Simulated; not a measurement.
## Sn$_{4}$SeS$_{3}$: geometry relaxation

- system: Sn$_{4}$SeS$_{3}$ (R-3m, 8 atoms in the cell)
- method: DFT PBE, scalar-relativistic, plane waves, PAW, no spin polarisation

The structure was made by a generator, so it may or may not be a known phase.

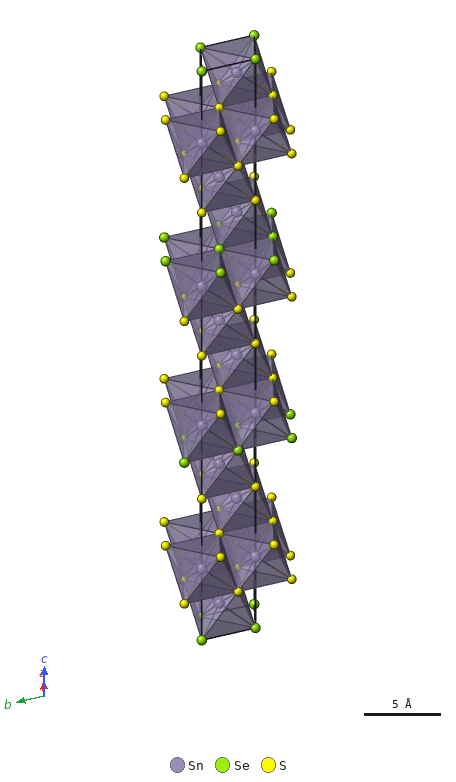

*The structure as given in the input (polyhedral view of the cell 3 times as large as that of the calculation, set on its symmetry axes, seen at an oblique angle; polyhedra are completed across the faces of the cell). An atom can appear more than once, as a periodic image.*

Input
```yaml
crystal:
  lattice:
    - [2.0662164042, 1.1929305972, 13.4886497102]
    - [-2.0662164042, 1.1929305972, 13.4886497102]
    - [0.0, -2.3858611944, 13.4886497102]
  atoms:
    - { symbol: Sn, position: [0.622455, 0.622455, 0.622455] }
    - { symbol: Sn, position: [0.87415, 0.87415, 0.87415] }
    - { symbol: Sn, position: [0.12585, 0.12585, 0.12585] }
    - { symbol: Sn, position: [0.377545, 0.377545, 0.377545] }
    - { symbol: Se, position: [0.0, 0.0, 0.0] }
    - { symbol: S, position: [0.248351, 0.248351, 0.248351] }
    - { symbol: S, position: [0.5, 0.5, 0.5] }
    - { symbol: S, position: [0.751649, 0.751649, 0.751649] }
basis:
  ecutwfc: 420
kpoints:
  mp_grid: { grid: [12, 12, 12] }
hamiltonian:
  xc: pbe
scf:
  occupations: { method: gaussian, width: 0.01 }
output:
  forces: true
  stress: true
  eigenvalues: true
relax:
  adjacent_minimum: "off"
  f_tol: 0.01
  max_steps: 30
  cell: { stress_tol: 0.1, fix: [volume] }
```

Run as:
```bash
dft run input.yaml --threads 4 --pin off --max-ram 8192MiB --backend cpu --events-out ev --progress --plain --runs-dir out
```

Output
```
basis.fft_grid_basis auto: the FFT boxes are laid along the combinations [[1, 0, -1], [0, 1, -1], [0, 0, 1]] of the cell's own vectors, 4.132, 4.132 and 13.698 Å long. The dense box has 30×30×96 points. Along the cell's own vectors, as sized, it would have 96×96×96, 10.24 times as many. Of the 12 symmetry operations that the crystal satisfies within crystal.symmetry.tolerance (time reversal apart; of a slab, those that keep its plane) the dense box along the cell's own vectors carries 12, and the one as laid loses 8 of those. basis.fft_grid_basis: typed keeps the cell's own vectors: state it where this run's energies or levels are differenced outside the engine with another run's, or held beside a run that keeps those vectors.
Engine: dft, aarch64-unknown-linux-gnu
Pseudopotentials: kind: paw
Pseudopotential: Sn, paw, valence charge 14, recommended cutoff 420 eV (normal), Sn.paw
Pseudopotential: Se, paw, valence charge 16, recommended cutoff 420 eV (normal), Se.paw
Pseudopotential: S, paw, valence charge 6, recommended cutoff 420 eV (normal), S.paw
Functional definition: PBE
  parameter kappa = 0.804
  parameter beta = 0.06672455060314922
  exchange = pbe_x(kappa = kappa, mu = beta*pi^2/3)
  correlation = pbe_c(beta = beta)
Crystal: 8 atoms, lattice volume = 199.485 Å³
Basis set: ecut = 420 eV, 3843 PW (Γ), FFT grids on a1−a3, a2−a3, a3, exchange–correlation on 60×60×192 points (8 copies of the dense FFT grid, shifted against one another)
Bands: 54, of which v1, the nominal top of the filled ones, is band 45 counted from 1 (44 counted from 0)
Symmetry: 12 space group operations
Space group: R-3m (ITA 166), of the structure as read, at distance tolerance 5.8e-5 Å
k-points: 189 of 1728
Non-local potential: Sn, projectors of the file, l = 0: 2, l = 1: 2, l = 2: 2, l = 3: 2
Non-local potential: Se, projectors of the file, l = 0: 2, l = 1: 2, l = 2: 3, l = 3: 1
Non-local potential: S, projectors of the file, l = 0: 2, l = 1: 2, l = 2: 2
PAW form: soft (Blöchl's): semilocal exchange-correlation on the pseudo side does not see the compensation charge
PAW one-centre angular grid: Sn, 590 points (default); XC on 64 Gauss nodes
PAW one-centre angular grid: Se, 590 points (default); XC on 64 Gauss nodes
PAW one-centre angular grid: S, 110 points (default); XC on 64 Gauss nodes
Initial density: superposition of atomic densities (neutral atoms: chi_scale 0, normalization atom), corrected by the library's trained network
Initial wavefunctions: pseudopotential atomic-orbital guess
Functional: x = pbe(κ = 0.804, μ = 0.2195149727645171), c = pbe(β = 0.06672455060314922)
SCF iter   1: F=—  HF=-32275.395225 eV  |F-HF|=—  |Δ(HF+E_count)|=         —  Δρ=7.64e-4  dr2=2.19e-3  ethr=1.77e-3  ⟨swp⟩=6.1  Hψ=39588  notcnv=0
preconditioner: auto → Resta (q_TF=auto, 2.389 Å⁻¹)  ε∞=3.1  [insulator: Δε(μ)=0.267 eV  Ē_g=16.269 eV  σ=0.010 eV  W_gap=1.00  n_scr=52 (ndim 8)  ℏωp=23.5 eV  f_vac=0.000  D(μ)=0.00/eV (n_scr^D=0)  ε∞_Penn≈3.1]
SCF iter   2: F=—  HF=-32275.392265 eV  |F-HF|=—  |Δ(HF+E_count)|=   2.96e-3  Δρ=5.16e-4  dr2=5.86e-4  ethr=2.44e-6  ⟨swp⟩=2.6  Hψ=21811  notcnv=0  defer=668
SCF iter   3: F=—  HF=-32275.392356 eV  |F-HF|=—  |Δ(HF+E_count)|=   9.17e-5  Δρ=2.13e-4  dr2=1.05e-4  ethr=6.51e-7  ⟨swp⟩=3.0  Hψ=17070  notcnv=0  defer=668
SCF iter   4: F=—  HF=-32275.392417 eV  |F-HF|=—  |Δ(HF+E_count)|=   6.05e-5  Δρ=5.57e-5  dr2=7.36e-6  ethr=1.17e-7  ⟨swp⟩=2.0  Hψ=12562  notcnv=0  defer=668
SCF iter   5: F=—  HF=-32275.392431 eV  |F-HF|=—  |Δ(HF+E_count)|=   1.45e-5  Δρ=1.86e-5  dr2=1.14e-6  ethr=8.18e-9  ⟨swp⟩=2.0  Hψ=18043  notcnv=0  defer=668
SCF iter   6: F=—  HF=-32275.392431 eV  |F-HF|=—  |Δ(HF+E_count)|=   7.57e-8  Δρ=8.24e-6  dr2=1.26e-7  ethr=1.27e-9  ⟨swp⟩=2.0  Hψ=18043  notcnv=0  defer=668
SCF iter   7: F=-32275.392431 eV  HF=-32275.392431 eV  |F-HF|=8.33e-9  |Δ(HF+E_count)|=   1.62e-7  Δρ=2.09e-6  dr2=7.55e-9  ethr=1.11e-10  ⟨swp⟩=10.0  Hψ=44992  notcnv=0
SCF 1 converged in 7 iterations: F = -32275.392431 eV  dr2 = 7.55e-9
  greatest PAW one-centre occupation: 1.000 electrons in one spin orbital (limit 2), on the Se atom at site 4 (counted from 0), in its partial waves of l = 2
relax step   1: F+E_penalty+E_count = -32275.39243141 eV  Δ(F+E_penalty+E_count) = +0.000e0 eV  max|allowed force component| = 7.032e-3 eV/Å  Δτ_max = 0.0000 Å  P = +1.688 GPa  Ω = 199.485 Å³  fix = [volume]  reactions: volume +1.688 GPa  (7 SCF iters, dr2 threshold 1.00e-7 eV, accepted)
Initial density: handed on by an earlier stage of this run
Initial wavefunctions: pseudopotential atomic-orbital guess (no wavefunctions were taken with the density)
iter 1 solved again at ethr=1.52e-7 eV; its pass at ethr=3.10e-3 eV (dr2=1.37e-4 eV) is discarded
SCF iter   1: F=—  HF=-32275.392423 eV  |F-HF|=—  |Δ(HF+E_count)|=         —  Δρ=3.19e-6  dr2=1.30e-8  ethr=1.52e-7  ⟨swp⟩=3.4  Hψ=65627  notcnv=0
eigensolver tolerance schedule: the retry pair's looser diagonalisation over-reported the residual by 10506.47 of it (diagonalisation noise at 1.06 of the residual, at the tolerance the schedule requests for it); recorded, not acted on — ethr = c·dr2/N_el stays at c = 1.0e-1
preconditioner: auto → Resta (q_TF=auto, 2.389 Å⁻¹)  ε∞=3.1  [insulator: Δε(μ)=0.267 eV  Ē_g=16.272 eV  σ=0.010 eV  W_gap=1.00  n_scr=52 (ndim 8)  ℏωp=23.5 eV  f_vac=0.000  D(μ)=0.00/eV (n_scr^D=0)  ε∞_Penn≈3.1]
SCF iter   2: F=—  HF=-32275.392431 eV  |F-HF|=—  |Δ(HF+E_count)|=   8.71e-6  Δρ=7.02e-7  dr2=8.20e-10  ethr=1.45e-11  ⟨swp⟩=3.7  Hψ=26685  notcnv=0
iter 3 did not close the SCF: its close was put off for the readings that it lacked (scf_convergence_deferred on its scf_iter line)
SCF iter   3: F=-32275.392431 eV  HF=-32275.392431 eV  |F-HF|=2.91e-10  |Δ(HF+E_count)|=  2.69e-10  Δρ=3.96e-7  dr2=2.65e-10  ethr=1.00e-12  ⟨swp⟩=2.9  Hψ=18858  notcnv=0
iter 4 did not close the SCF: its close was put off for the readings that it lacked (scf_convergence_deferred on its scf_iter line)
SCF iter   4: F=-32275.392431 eV  HF=-32275.392431 eV  |F-HF|=2.55e-11  |Δ(HF+E_count)|=  3.31e-10  Δρ=9.25e-8  dr2=2.59e-11  ethr=1.00e-12  ⟨swp⟩=2.0  Hψ=12552  notcnv=0
iter 5 did not close the SCF: its close was put off for the readings that it lacked (scf_convergence_deferred on its scf_iter line)
SCF iter   5: F=-32275.392431 eV  HF=-32275.392431 eV  |F-HF|=7.28e-12  |Δ(HF+E_count)|=  4.37e-11  Δρ=3.84e-8  dr2=2.28e-12  ethr=1.00e-12  ⟨swp⟩=1.0  Hψ=10206  notcnv=0
iter 6 did not close the SCF: its close was put off for the readings that it lacked (scf_convergence_deferred on its scf_iter line)
SCF iter   6: F=-32275.392431 eV  HF=-32275.392431 eV  |F-HF|=1.09e-11  |Δ(HF+E_count)|=  7.28e-12  Δρ=7.81e-9  dr2=1.37e-13  ethr=1.00e-12  ⟨swp⟩=1.0  Hψ=10206  notcnv=0
SCF iter   7: F=-32275.392431 eV  HF=-32275.392431 eV  |F-HF|=0.00e0  |Δ(HF+E_count)|=  3.64e-12  Δρ=2.62e-9  dr2=9.74e-15  ethr=1.00e-12  ⟨swp⟩=2.0  Hψ=22187  notcnv=0
SCF 2 converged in 7 iterations: F = -32275.392431 eV  dr2 = 9.74e-15
relax step   2: F+E_penalty+E_count = -32275.39243141 eV  Δ(F+E_penalty+E_count) = -5.621e-9 eV  max|allowed force component| = 7.025e-3 eV/Å  Δτ_max = 0.0000 Å  P = +1.688 GPa  Ω = 199.485 Å³  fix = [volume]  reactions: volume +1.688 GPa  stress off target by 5.51e-3 GPa on what of the cell is left free  SCF on the basis re-selected at this cell (its energy is not comparable with the rows above)  (7 SCF iters)
```

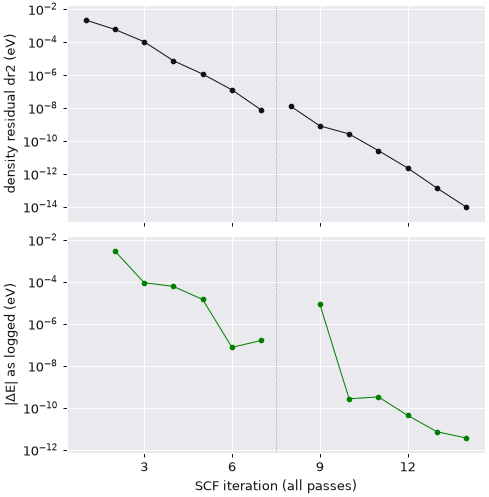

*Convergence of the self-consistent field: density residual dr2 and size of the energy change against the SCF iteration. The dotted lines part the SCF passes of the relaxation: geometry steps, rejected trials and re-solves on a re-selected basis.*

The passes take 7 and 7 iterations.

```
basis re-selected at this cell: Δ(F+E_penalty+E_count) = -5.621e-9 eV, ΔP = -0.000 GPa vs the last step (what re-selecting the basis moved, of the pressure what is left beyond the Pulay correction that the steps carried, after the strain that the cell walked since its last selection, with what the two solves' SCF thresholds leave and, on support functions, any second-order correction that the steps lacked; it is no measure of the basis error at this ecutwfc). This SCF's stress stands 5.51e-3 GPa from its target on what of the cell is left free (relax.cell.stress_tol is 1.00e-1 GPa) and its largest allowed force component is 7.03e-3 eV/Å (relax.f_tol is 1.00e-2 eV/Å): within both
SCF converged after 7 iterations
Free energy (F): -32275.392431 eV
Harris-Foulkes:  -32275.392431 eV  (|F-HF|=0.00e0)
Internal energy: -32275.392431 eV  (E = F + TS)
E sigma→0 (E₀):  -32275.392431 eV
Fermi energy:    9.099827 eV
--- Per-component energies (eV) ---
  E_band       = -773.193513
  E_kinetic    = 1177.431829
  E_local      = -7146.397838  (includes V_loc(G=0)·N_el)
  E_nonlocal   = -641.675497
  E_hartree    = 3887.840417
  E_xc         = -1929.779925
  E_vxc        = -747.884620  (∫ρ·V_xc dr)
  E_paw        = -20241.076238  (= ΣΔE_a)
  E_vpaw       = -1190.347606  (= ΣTr[D̂ρ^β])
  E_aug_tail   = -0.000622  (compensation charges beyond the density's cutoff)
  E_ewald      = -7381.734558
  E_smearing   = -0.000000  (= −TS)
  E_closure    = -0.000000  (closes the sum)
  Σ components = -32275.392431   (vs F -32275.392431, Δ=0.00e0)
--- Forces (eV/Å), atoms counted from 1 ---
  atom   1  Sn     0.00000000    -0.00000000    -0.00702510
  atom   2  Sn     0.00000000    -0.00000000     0.00147017
  atom   3  Sn     0.00000000     0.00000000    -0.00147017
  atom   4  Sn     0.00000000     0.00000000     0.00702510
  atom   5  Se     0.00000000     0.00000000     0.00000000
  atom   6  S      0.00000000     0.00000000    -0.00379405
  atom   7  S     -0.00000000     0.00000000    -0.00000000
  atom   8  S      0.00000000    -0.00000000     0.00379405
  max |Σ_I F_I| component: 3.37e-29 eV/Å
--- Stress (GPa, compression-positive) ---
        1.690885       0.000000       0.000000
        0.000000       1.690885       0.000000
        0.000000       0.000000       1.682623
  P = ⅓ Tr σ = 1.6881 GPa (16.881 kbar)
--- Band table (eV; the first three rows and the last of 189) ---
  k-point 0: bands = ["-38.8411", "-38.8379", "-38.8379", "-38.8239", "-38.8239", "-12.7697", "-12.7697", "-12.7689", "-12.7677", "-12.7662", "-12.7662", "-12.7626", "-12.7626", "-12.7564", "-12.7564", "-12.7534", "-12.7534", "-12.7520", "-12.7520", "-12.7506", "-12.7485", "-12.7422", "-12.7422", "-12.7370", "-12.7370", "-5.1381", "-4.7140", "-4.6409", "-4.0450", "0.6442", "2.0967", "2.1252", "4.0115", "6.2562", "6.2562", "6.3141", "6.3141", "6.3713", "6.3980", "6.3980", "6.9263", "6.9263", "7.7976", "7.8219", "8.8841", "9.5329", "10.2617", "10.2617", "11.1617", "11.1959", "11.4401", "11.4401", "11.5734", "11.5734"]
  k-point 1: bands = ["-38.8411", "-38.8379", "-38.8379", "-38.8239", "-38.8239", "-12.7708", "-12.7686", "-12.7684", "-12.7677", "-12.7657", "-12.7653", "-12.7636", "-12.7625", "-12.7570", "-12.7553", "-12.7548", "-12.7532", "-12.7524", "-12.7509", "-12.7492", "-12.7479", "-12.7423", "-12.7422", "-12.7381", "-12.7370", "-5.0887", "-4.6769", "-4.5916", "-4.0160", "0.7156", "2.0229", "2.1716", "3.6936", "5.8440", "6.0563", "6.0902", "6.2545", "6.3397", "6.3796", "6.4214", "6.7537", "6.8989", "8.0232", "8.1451", "8.6935", "9.3776", "10.4345", "10.4852", "10.5609", "11.0534", "11.1852", "12.0201", "12.1133", "12.3475"]
  k-point 2: bands = ["-38.8411", "-38.8379", "-38.8379", "-38.8239", "-38.8239", "-12.7742", "-12.7694", "-12.7682", "-12.7660", "-12.7659", "-12.7641", "-12.7635", "-12.7603", "-12.7586", "-12.7566", "-12.7542", "-12.7539", "-12.7510", "-12.7479", "-12.7475", "-12.7464", "-12.7420", "-12.7419", "-12.7402", "-12.7368", "-4.9451", "-4.5644", "-4.4576", "-3.9368", "0.9277", "1.8510", "2.2198", "3.0236", "5.1996", "5.3544", "5.7393", "5.8833", "6.0610", "6.3159", "6.3935", "6.8520", "7.2704", "7.6511", "7.7755", "8.5904", "9.9582", "10.2523", "10.5619", "10.7749", "11.0608", "11.8324", "12.3222", "12.5603", "12.5797"]
  k-point 188: bands = ["-38.8411", "-38.8379", "-38.8379", "-38.8239", "-38.8239", "-12.7696", "-12.7696", "-12.7689", "-12.7677", "-12.7661", "-12.7661", "-12.7627", "-12.7627", "-12.7560", "-12.7560", "-12.7548", "-12.7548", "-12.7513", "-12.7513", "-12.7506", "-12.7485", "-12.7411", "-12.7411", "-12.7377", "-12.7377", "-5.0373", "-4.9909", "-4.3101", "-4.2063", "1.0269", "1.1229", "3.2991", "3.3342", "6.2549", "6.2549", "6.3142", "6.3142", "6.4005", "6.4005", "6.9235", "6.9235", "6.9293", "6.9599", "8.4491", "8.5203", "10.0498", "10.1407", "10.5426", "10.5426", "10.6555", "10.6555", "12.5666", "12.5909", "12.6628"]
--- Relaxed structure (1 steps of the walk, 1 accepted, 1 SCFs on fresh bases) ---
  F+E_penalty+E_count = -32275.39243141 eV   max|allowed force component| = 7.025e-3 eV/Å   (the final SCF, on the basis selected at the relaxed cell)
  cell:  # Å, volume = 199.4852 Å³
    - [2.0662164042269433, 1.1929305971844442, 13.4886497102]
    - [-2.0662164042269433, 1.1929305971844442, 13.4886497102]
    - [0.0, -2.3858611943688883, 13.4886497102]
  atoms:
    - { symbol: Sn, position: [0.6224549999999998, 0.6224549999999998, 0.6224549999999998] }
    - { symbol: Sn, position: [0.8741499999999998, 0.8741499999999998, 0.8741499999999998] }
    - { symbol: Sn, position: [0.12584999999999996, 0.12584999999999996, 0.12584999999999996] }
    - { symbol: Sn, position: [0.3775449999999999, 0.3775449999999999, 0.3775449999999999] }
    - { symbol: Se, position: [0.0, 0.0, 0.0] }
    - { symbol: S, position: [0.24835099999999993, 0.24835099999999993, 0.24835099999999993] }
    - { symbol: S, position: [0.4999999999999999, 0.4999999999999999, 0.4999999999999999] }
    - { symbol: S, position: [0.7516489999999998, 0.7516489999999998, 0.7516489999999998] }
```

Trajectory as extended XYZ (Å, eV, eV/Å), 2 frames, from step=1 to step=2
```
8
Lattice="2.0662 1.1929 13.4886 -2.0662 1.1929 13.4886 0.0000 -2.3859 13.4886" Properties=species:S:1:pos:R:3:forces:R:3 step=1 energy=-32275.39243 pressure_GPa=1.69
Sn    0.0000    0.0000   25.1882    0.0000   0.0000  -0.0070
Sn    0.0000    0.0000   35.3733    0.0000   0.0000   0.0015
Sn    0.0000    0.0000    5.0926    0.0000   0.0000  -0.0015
Sn    0.0000    0.0000   15.2777    0.0000   0.0000   0.0070
Se    0.0000    0.0000    0.0000    0.0000   0.0000   0.0000
S     0.0000    0.0000   10.0498    0.0000   0.0000  -0.0038
S     0.0000    0.0000   20.2330    0.0000   0.0000   0.0000
S     0.0000    0.0000   30.4162    0.0000   0.0000   0.0038
8
Lattice="2.0662 1.1929 13.4886 -2.0662 1.1929 13.4886 0.0000 -2.3859 13.4886" Properties=species:S:1:pos:R:3:forces:R:3 step=2 energy=-32275.39243 pressure_GPa=1.69
Sn    0.0000    0.0000   25.1882    0.0000   0.0000  -0.0070
Sn    0.0000    0.0000   35.3733    0.0000   0.0000   0.0015
Sn    0.0000    0.0000    5.0926    0.0000   0.0000  -0.0015
Sn    0.0000    0.0000   15.2777    0.0000   0.0000   0.0070
Se    0.0000    0.0000    0.0000    0.0000   0.0000   0.0000
S     0.0000    0.0000   10.0498    0.0000   0.0000  -0.0038
S     0.0000    0.0000   20.2330    0.0000   0.0000   0.0000
S     0.0000    0.0000   30.4162    0.0000   0.0000   0.0038
```

Key numbers

```csv
quantity,value
outcome,converged
space group (tolerance 0.01 Å),R-3m (166)
electrons treated,90
free energy,−32275.3924 eV
Fermi energy,9.100 eV
gap on the k-point mesh,0.27 eV
pressure,1.69 GPa
final volume,199.49 Å³
largest force (length of the vector) at the end,0.007 eV/Å
final cell,"a = 13.698 Å, b = 13.698 Å, c = 13.698 Å, α = 17.35°, β = 17.35°, γ = 17.35°"
hardware,"4 threads of Arm Neoverse V1, 24 GiB of memory available, shared host"
wall time,66 s (CPU time 4.4 min)
peak memory,1.6 GiB
```
